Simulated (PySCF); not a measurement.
# C₅H₈O₂: runs on many settings

Aim: see how C₅H₈O₂ (`COC1(C=O)CC1`) answers to the choice of functional, basis, grid and SCF options.

Programs: PySCF 2.14.0, with density-fitted response routines of our own. Each step states its level of theory. These are calculated values for one molecule in the gas phase, unless marked as measured. Atoms are numbered from 0 throughout.

## Step 1: The starting structure

15 atoms, charge 0, multiplicity 1; geometry from: GFN2-xTB.

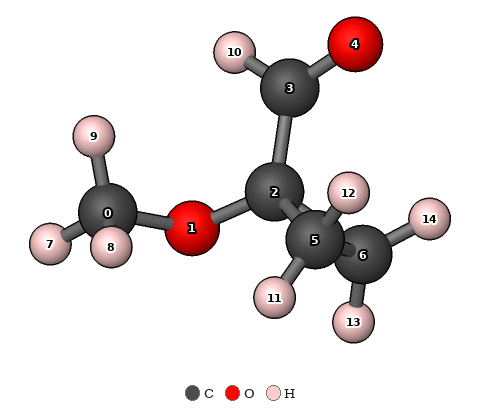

As it starts; carbon dark grey, oxygen red, hydrogen pink, atoms numbered.

## Step 2: Shielding tensors: B97-D/def2-SVPD

What the job is given:

```
{"job": {"kind": "nmr", "xc": "B97-D", "basis": "def2-SVPD", "pop": true}, "charge": 0, "multiplicity": 1}
C      1.699690    -0.433255     1.053886
O      0.290418    -0.466863     1.153369
C     -0.377254     0.139664     0.091089
C     -0.436356     1.614529     0.114519
O     -0.935415     2.300507    -0.739325
C     -0.385433    -0.534874    -1.273802
C     -1.606972    -0.582026    -0.432035
H      2.074174    -0.929813     1.946661
H      2.050293    -0.967343     0.164332
H      2.079456     0.593027     1.020738
H      0.019329     2.056837     1.022038
H      0.199914    -1.435108    -1.379023
H     -0.374444     0.124092    -2.128619
H     -1.851967    -1.505774     0.067890
H     -2.449846     0.034390    -0.703630
```

Method: GIAO B97-D/def2-SVPD NMR shielding, non-relativistic, gas phase.

The run is started by

```console
$ OMP_NUM_THREADS=1 python probes_run.py task.json out
```

This one command runs all jobs of the session in turn.

The program printed:

```text
coarse grid: 12568 points
cycle   1  E = -344.9979045541  dE =  9.028e-01  |g| = 9.815e-01  |ddm| = 6.020e+00
cycle   2  E = -343.8283786512  dE =  1.170e+00  |g| = 2.494e+00  |ddm| = 8.117e+00
cycle   3  E = -345.1627510216  dE = -1.334e+00  |g| = 3.709e-01  |ddm| = 7.329e+00
cycle   4  E = -345.1887047020  dE = -2.595e-02  |g| = 1.862e-01  |ddm| = 7.424e-01
cycle   5  E = -345.1952046379  dE = -6.500e-03  |g| = 5.482e-02  |ddm| = 2.925e-01
cycle   6  E = -345.1958133203  dE = -6.087e-04  |g| = 1.408e-02  |ddm| = 8.208e-02
cycle   7  E = -345.1958548708  dE = -4.155e-05  |g| = 4.489e-03  |ddm| = 3.406e-02
cycle   8  E = -345.1958601712  dE = -5.300e-06  |g| = 1.013e-03  |ddm| = 1.017e-02
final grid: 121432 points
cycle   9  E = -345.2656121054  dE = -1.071e-04  |g| = 7.609e-03  |ddm| = 3.837e-01
cycle  10  E = -345.2655924567  dE =  1.965e-05  |g| = 1.151e-02  |ddm| = 3.177e-02
cycle  11  E = -345.2656247102  dE = -3.225e-05  |g| = 2.878e-03  |ddm| = 2.042e-02
cycle  12  E = -345.2656262598  dE = -1.550e-06  |g| = 8.586e-04  |ddm| = 4.652e-03
cycle  13  E = -345.2656263992  dE = -1.394e-07  |g| = 2.799e-04  |ddm| = 1.444e-03
cycle  14  E = -345.2656264157  dE = -1.653e-08  |g| = 6.514e-05  |ddm| = 4.382e-04
cycle  15  E = -345.2656264164  dE = -6.162e-10  |g| = 3.032e-05  |ddm| = 1.396e-04
converged SCF energy = -345.2656264164

GIAO shielding tensors (ppm)
atom      isotropic    diamagn.    paramagn.     s11        s22        s33       span
  0 C      133.082     244.379    -111.297    104.650    107.681    186.916     82.266
  1 O      306.085     387.076     -80.991    269.333    292.915    356.007     86.674
  2 C      121.409     258.527    -137.118     83.582    104.533    176.112     92.530
  3 C       -3.650     263.724    -267.373    -86.847    -22.552     98.450    185.297
  4 O     -224.480     383.024    -607.504   -769.136   -290.045    385.742   1154.878
  5 C      170.656     222.173     -51.517    143.461    178.397    190.109     46.648
  6 C      162.983     232.696     -69.712    131.448    176.827    180.675     49.227
  7 H       28.121      28.112       0.009     24.504     25.666     34.193      9.690
  8 H       28.437      31.264      -2.828     24.504     26.956     33.850      9.346
  9 H       28.166      28.917      -0.751     24.066     26.073     34.358     10.292
 10 H       21.062      30.741      -9.679     17.267     20.931     24.989      7.721
 11 H       30.572      32.861      -2.289     26.285     27.995     37.435     11.150
 12 H       30.481      32.774      -2.293     25.731     27.426     38.287     12.555
 13 H       30.626      30.507       0.120     26.024     28.295     37.560     11.535
 14 H       30.550      31.078      -0.529     25.955     27.822     37.872     11.918
```

It took 42 s on 1 thread of Arm Neoverse V2, shared host; peak memory 0.69 GiB.

Shifts follow as δ = σ(reference) − σ, with reference shieldings (ppm) from runs at the same level and on the same kind of geometry: 1H TMS 32.02, 13C TMS 189.6, 17O H2O 335.3. The references are single molecules in the gas phase, so shifts against H2O, NH3, PH3, H3PO4 or CFCl3 are not on the usual liquid scales and can be off by tens of ppm. Atoms listed in one row are averaged.

| atoms | environment | σ (ppm) | δ (ppm) |
| --- | --- | --- | --- |
| C3 | aldehyde carbonyl carbon | -3.6 | 193.3 |
| C2 | three-membered-ring carbon | 121.4 | 68.2 |
| C0 | methyl carbon bonded to O | 133.1 | 56.6 |
| C5, C6 | three-membered-ring carbon | 166.8 | 22.8 |
| H10 | hydrogen on an aldehyde carbonyl carbon | 21.06 | 10.95 |
| H7, H8, H9 | hydrogen on a methyl carbon bonded to O | 28.24 | 3.77 |
| H12, H14 | hydrogen on a three-membered-ring carbon | 30.52 | 1.50 |
| H11, H13 | hydrogen on a three-membered-ring carbon | 30.60 | 1.42 |
| O4 | aldehyde oxygen | -224.5 | 559.8 |
| O1 | ether oxygen | 306.1 | 29.3 |

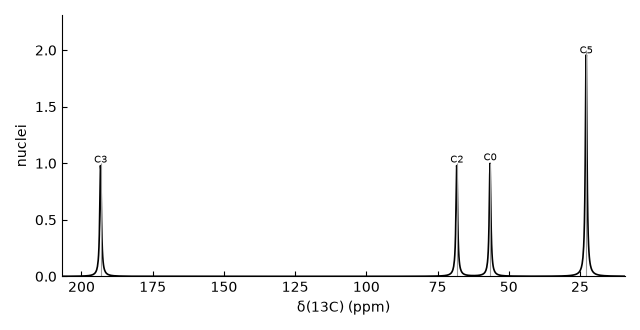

13C lines at the computed shifts, without couplings. Lines are broadened to a width of 0.68 ppm (Lorentzian).

The run also stored atomic charges by several schemes (e):

| atoms | IAO | Hirshfeld | ESP fit |
| --- | --- | --- | --- |
| C0 | -0.19 | -0.02 | -0.03 |
| O1 | -0.38 | -0.15 | -0.34 |
| C2 | 0.15 | 0.07 | 0.19 |
| C3 | 0.24 | 0.12 | 0.38 |
| O4 | -0.41 | -0.24 | -0.44 |
| C5, C6 | -0.27 | -0.06 | -0.29 |

Hirshfeld charges:

C0 -0.02; O1 -0.15; C2 0.07; C3 0.12; O4 -0.24; C5 -0.06; C6 -0.06; H7 0.05; H8 0.03; H9 0.03; H10 0.03; H11 0.05; H12 0.05; H13 0.05; H14 0.05

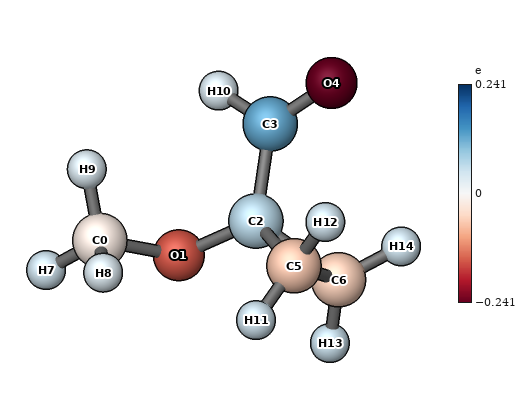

Hirshfeld charges, as colours on the atoms.

Mulliken charges and Mayer bond orders break down with diffuse functions, so they are left out here.

With diffuse functions Mulliken charges and Mayer bond orders lose their meaning; the other schemes are steadier.

Ring of atoms C2, C5, C6: NICS(0) -41.3, NICS(1) -7.1, NICS(1)zz -19.7 ppm (means of both faces). The ring holds saturated atoms, so no π current runs round it: these values come from its σ bonds, any local π bonds and neighbouring rings, and say nothing of aromaticity.

The two faces differ (NICS(1)zz -22.8 and -16.6 ppm, in the same order).

In rings of three or four atoms NICS is ruled by the nearby σ bonds, so it says little on aromaticity.

The fields below are evaluated on a grid from the run's orbitals.

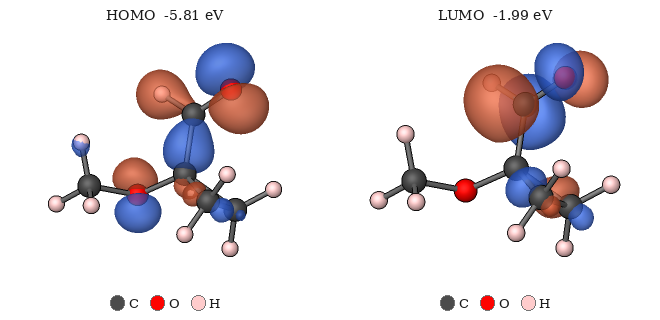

Frontier orbitals at B97-D/def2-SVPD; each surface holds 70 % of the orbital's density, blue and red mark the sign.

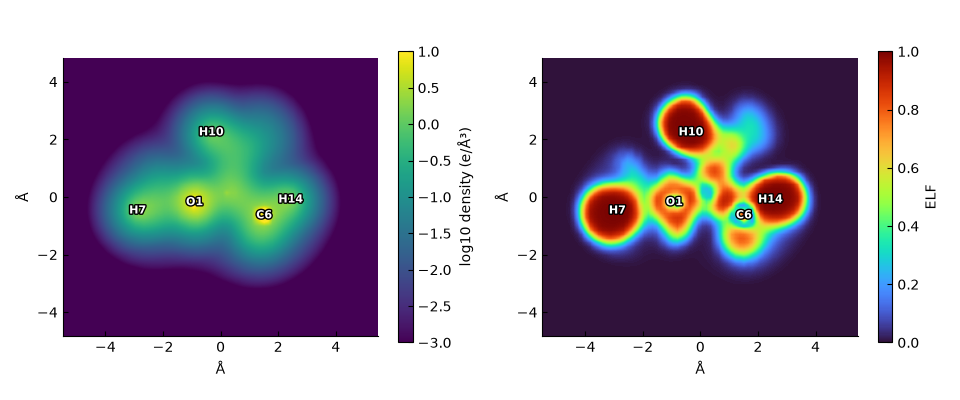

Density (left) and ELF (right) in a plane through or near 5 of the atoms.

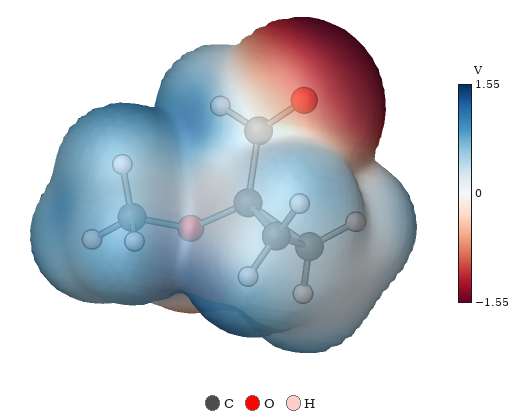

Electrostatic potential on the surface of density 0.002 e/bohr³; red is low, blue high. It runs from -1.55 V near O4 to 1.02 V near H11.

## Step 3: NMR shieldings: wB97X/pcSseg-1

Settings changed since step 2:

```diff
@@ -1,2 +1,2 @@
-{"job": {"kind": "nmr", "xc": "B97-D", "basis": "def2-SVPD", "pop": true}, "charge": 0, "multiplicity": 1}
+{"job": {"kind": "nmr", "xc": "wB97X", "basis": "pcSseg-1", "pop": false, "scf": {"guess": "atom", "conv": 1e-11}}, "charge": 0, "multiplicity": 1}
 C      1.699690    -0.433255     1.053886
```

Method: GIAO wB97X/pcSseg-1 NMR shielding, non-relativistic, gas phase.

The program printed:

```text
final grid: 121432 points
cycle   1  E = -345.4118498085  dE =  2.662e+00  |g| = 1.003e+00  |ddm| = 3.495e+00
cycle   2  E = -345.4019074011  dE =  9.942e-03  |g| = 1.112e+00  |ddm| = 1.637e+00
cycle   3  E = -345.6106063321  dE = -2.087e-01  |g| = 1.604e-01  |ddm| = 9.466e-01
cycle   4  E = -345.6157027879  dE = -5.096e-03  |g| = 5.316e-02  |ddm| = 1.391e-01
cycle   5  E = -345.6162652808  dE = -5.625e-04  |g| = 1.554e-02  |ddm| = 6.247e-02
cycle   6  E = -345.6163168828  dE = -5.160e-05  |g| = 5.270e-03  |ddm| = 1.607e-02
cycle   7  E = -345.6163244738  dE = -7.591e-06  |g| = 1.595e-03  |ddm| = 9.273e-03
cycle   8  E = -345.6163256031  dE = -1.129e-06  |g| = 5.636e-04  |ddm| = 4.554e-03
cycle   9  E = -345.6163257664  dE = -1.633e-07  |g| = 1.169e-04  |ddm| = 1.750e-03
cycle  10  E = -345.6163257750  dE = -8.647e-09  |g| = 3.775e-05  |ddm| = 3.986e-04
cycle  11  E = -345.6163257756  dE = -6.205e-10  |g| = 1.212e-05  |ddm| = 8.934e-05
cycle  12  E = -345.6163257757  dE = -9.993e-11  |g| = 3.587e-06  |ddm| = 3.951e-05
cycle  13  E = -345.6163257757  dE = -9.436e-12  |g| = 1.473e-06  |ddm| = 1.107e-05
converged SCF energy = -345.6163257757

GIAO shielding tensors (ppm)
atom      isotropic    diamagn.    paramagn.     s11        s22        s33       span
  0 C      129.863     245.348    -115.485    100.074    104.651    184.864     84.790
  1 O      318.033     397.950     -79.917    270.884    309.270    373.944    103.060
  2 C      120.666     252.303    -131.638     80.294    102.462    179.241     98.947
  3 C      -23.918     248.063    -271.982   -114.310    -48.585     91.140    205.450
  4 O     -315.595     400.319    -715.913   -940.868   -396.274    390.358   1331.226
  5 C      171.444     253.085     -81.642    141.873    176.701    195.757     53.884
  6 C      163.743     252.620     -88.877    129.342    174.904    186.983     57.641
  7 H       27.976      28.988      -1.012     23.933     25.353     34.641     10.708
  8 H       28.480      30.965      -2.485     24.211     27.236     33.993      9.782
  9 H       28.270      30.544      -2.274     24.044     26.130     34.637     10.594
 10 H       21.346      29.163      -7.816     17.899     20.727     25.413      7.514
 11 H       30.543      32.002      -1.459     25.690     27.583     38.355     12.665
 12 H       30.591      31.837      -1.246     25.333     26.979     39.462     14.128
 13 H       30.506      31.115      -0.609     25.299     27.658     38.561     13.262
 14 H       30.596      31.172      -0.576     25.447     27.355     38.985     13.538
```

Run time: 25 s. Hardware: 1 thread of Arm Neoverse V2, shared host; peak memory 0.97 GiB.

In short: δ C3 213.5, C2 69.0, C0 59.8, C5 22.0, H10 10.46, H7 3.57 ppm (means over like atoms).

## Step 4: NMR shieldings: B97-2/6-311G**

Settings changed since step 3:

```diff
@@ -1,2 +1,2 @@
-{"job": {"kind": "nmr", "xc": "wB97X", "basis": "pcSseg-1", "pop": false, "scf": {"guess": "atom", "conv": 1e-11}}, "charge": 0, "multiplicity": 1}
+{"job": {"kind": "nmr", "xc": "B97-2", "basis": "6-311G**", "pop": false}, "charge": 0, "multiplicity": 1}
 C      1.699690    -0.433255     1.053886
```

With the program's defaults for keys left out, this is: GIAO B97-2/6-311G** NMR shielding, non-relativistic, gas phase.

The program printed:

```text
coarse grid: 12568 points
cycle   1  E = -345.5270466222  dE =  1.133e+00  |g| = 9.385e-01  |ddm| = 3.039e+00
cycle   2  E = -344.9906267994  dE =  5.364e-01  |g| = 1.897e+00  |ddm| = 2.612e+00
cycle   3  E = -345.6840747663  dE = -6.934e-01  |g| = 2.291e-01  |ddm| = 2.046e+00
cycle   4  E = -345.6933977261  dE = -9.323e-03  |g| = 1.067e-01  |ddm| = 2.723e-01
cycle   5  E = -345.6953253303  dE = -1.928e-03  |g| = 2.495e-02  |ddm| = 9.119e-02
cycle   6  E = -345.6954467781  dE = -1.214e-04  |g| = 6.600e-03  |ddm| = 2.057e-02
cycle   7  E = -345.6954552642  dE = -8.486e-06  |g| = 1.851e-03  |ddm| = 5.957e-03
final grid: 121432 points
cycle   8  E = -345.7041465032  dE = -8.311e-05  |g| = 6.334e-03  |ddm| = 3.656e-02
cycle   9  E = -345.7041339796  dE =  1.252e-05  |g| = 1.013e-02  |ddm| = 1.288e-02
cycle  10  E = -345.7041525864  dE = -1.861e-05  |g| = 1.580e-03  |ddm| = 8.385e-03
cycle  11  E = -345.7041529690  dE = -3.825e-07  |g| = 6.990e-04  |ddm| = 1.474e-03
cycle  12  E = -345.7041530627  dE = -9.369e-08  |g| = 1.242e-04  |ddm| = 5.753e-04
cycle  13  E = -345.7041530656  dE = -2.972e-09  |g| = 2.660e-05  |ddm| = 1.332e-04
cycle  14  E = -345.7041530658  dE = -1.631e-10  |g| = 8.065e-06  |ddm| = 2.769e-05
converged SCF energy = -345.7041530658

GIAO shielding tensors (ppm)
atom      isotropic    diamagn.    paramagn.     s11        s22        s33       span
  0 C      131.335     246.098    -114.763    102.665    105.576    185.763     83.098
  1 O      307.552     390.862     -83.310    264.948    294.797    362.912     97.964
  2 C      120.054     252.804    -132.750     79.800    102.989    177.374     97.574
  3 C      -14.408     249.264    -263.672   -101.688    -33.264     91.726    193.414
  4 O     -295.406     397.267    -692.674   -893.172   -378.504    385.457   1278.628
  5 C      170.742     252.405     -81.663    142.580    175.944    193.701     51.121
  6 C      162.675     251.612     -88.937    129.988    174.224    183.811     53.823
  7 H       28.420      29.649      -1.229     24.517     25.911     34.833     10.316
  8 H       28.829      31.111      -2.281     24.756     27.472     34.260      9.504
  9 H       28.591      30.740      -2.149     24.490     26.472     34.812     10.321
 10 H       21.352      29.192      -7.840     17.539     21.131     25.386      7.847
 11 H       30.926      32.315      -1.389     26.374     28.250     38.154     11.780
 12 H       30.886      32.113      -1.227     25.858     27.583     39.216     13.358
 13 H       30.887      31.377      -0.490     25.962     28.405     38.296     12.334
 14 H       30.876      31.466      -0.590     25.986     27.936     38.705     12.719
```

It took 20 s on 1 thread of Arm Neoverse V2, shared host; peak memory 0.9 GiB.

Key values: δ C3 204.2, C2 69.8, C0 58.5, C5 23.1, H10 10.84, H7 3.58 ppm (means over like atoms).

## Step 5: NMR shieldings: BHandHLYP/3-21G

What the job is given:

```
{"job": {"kind": "nmr", "xc": "BHandHLYP", "basis": "3-21G", "pop": true, "grid": 0, "scf": {"max_cycle": 91}}, "charge": 0, "multiplicity": 1}
C      2.209597    -0.563232     1.370052
O      0.377543    -0.606922     1.499380
C     -0.490430     0.181563     0.118416
C     -0.567263     2.098888     0.148875
O     -1.216040     2.990659    -0.961122
C     -0.501063    -0.695336    -1.655943
C     -2.089064    -0.756634    -0.561646
H      2.696426    -1.208757     2.530659
H      2.665381    -1.257546     0.213632
H      2.703293     0.770935     1.326959
H      0.025128     2.673888     1.328649
H      0.259888    -1.865640    -1.792730
H     -0.486777     0.161320    -2.767205
H     -2.407557    -1.957506     0.088257
H     -3.184800     0.044707    -0.914719
```

Method: GIAO BHandHLYP/3-21G NMR shielding, non-relativistic, gas phase.

The program printed:

```text
final grid: 12568 points
cycle   1  E = -342.3306240804  dE = -1.424e+00  |g| = 1.326e+00  |ddm| = 3.091e+00
cycle   2  E = -337.4302433618  dE =  4.900e+00  |g| = 4.139e+00  |ddm| = 4.664e+00
cycle   3  E = -342.7148430212  dE = -5.285e+00  |g| = 6.434e-01  |ddm| = 4.265e+00
cycle   4  E = -342.7913163571  dE = -7.647e-02  |g| = 3.842e-01  |ddm| = 7.558e-01
cycle   5  E = -342.8210648910  dE = -2.975e-02  |g| = 9.372e-02  |ddm| = 2.938e-01
cycle   6  E = -342.8232454798  dE = -2.181e-03  |g| = 5.395e-02  |ddm| = 1.016e-01
cycle   7  E = -342.8239539709  dE = -7.085e-04  |g| = 1.887e-02  |ddm| = 5.669e-02
cycle   8  E = -342.8240350852  dE = -8.111e-05  |g| = 9.748e-03  |ddm| = 2.039e-02
cycle   9  E = -342.8240643546  dE = -2.927e-05  |g| = 1.429e-03  |ddm| = 1.398e-02
cycle  10  E = -342.8240649971  dE = -6.425e-07  |g| = 9.768e-04  |ddm| = 2.057e-03
cycle  11  E = -342.8240652848  dE = -2.877e-07  |g| = 4.035e-04  |ddm| = 9.921e-04
cycle  12  E = -342.8240653602  dE = -7.541e-08  |g| = 1.015e-04  |ddm| = 7.880e-04
cycle  13  E = -342.8240653664  dE = -6.161e-09  |g| = 3.695e-05  |ddm| = 2.011e-04
cycle  14  E = -342.8240653671  dE = -7.408e-10  |g| = 1.528e-05  |ddm| = 7.074e-05
converged SCF energy = -342.8240653671

GIAO shielding tensors (ppm)
atom      isotropic    diamagn.    paramagn.     s11        s22        s33       span
  0 C       68.746     245.660    -176.914     39.459     46.647    120.131     80.672
  1 O     -356.791     378.527    -735.318   -547.403   -321.305   -201.667    345.736
  2 C        6.501     249.885    -243.385    -67.300      6.764     80.038    147.338
  3 C     -173.373     252.340    -425.712   -444.115    -97.492     21.490    465.605
  4 O    -1206.819     388.908   -1595.728  -1831.721  -1619.848   -168.889   1662.832
  5 C       83.867     253.111    -169.244     48.876     98.623    104.103     55.228
  6 C       78.824     254.108    -175.284     43.842     89.372    103.259     59.417
  7 H       22.309      21.373       0.936     21.030     21.508     24.389      3.359
  8 H       22.532      24.361      -1.829     21.224     22.020     24.351      3.127
  9 H       22.619      23.842      -1.223     21.684     21.842     24.330      2.647
 10 H       14.917      21.614      -6.697      8.383     16.416     19.953     11.570
 11 H       22.696      24.881      -2.185     21.563     22.366     24.158      2.595
 12 H       22.232      24.488      -2.255     20.311     21.702     24.683      4.372
 13 H       22.392      23.628      -1.236     20.885     22.010     24.280      3.396
 14 H       22.223      23.476      -1.253     20.406     21.760     24.501      4.095
```

Wall time 3.3 s (1 thread of Arm Neoverse V2, shared host); peak memory 0.53 GiB.

The run ended normally, but its values are not to be used for the molecule: all coordinates were scaled by 1.3; grid level 0 is too coarse; the basis 3-21G is unfit for shieldings. Its HOMO lies at -8.11 eV, against -5.81 eV in step 2 (B97-D/def2-SVPD), a different level, so the two don't compare directly.

(Continued in part 2 of 2.)
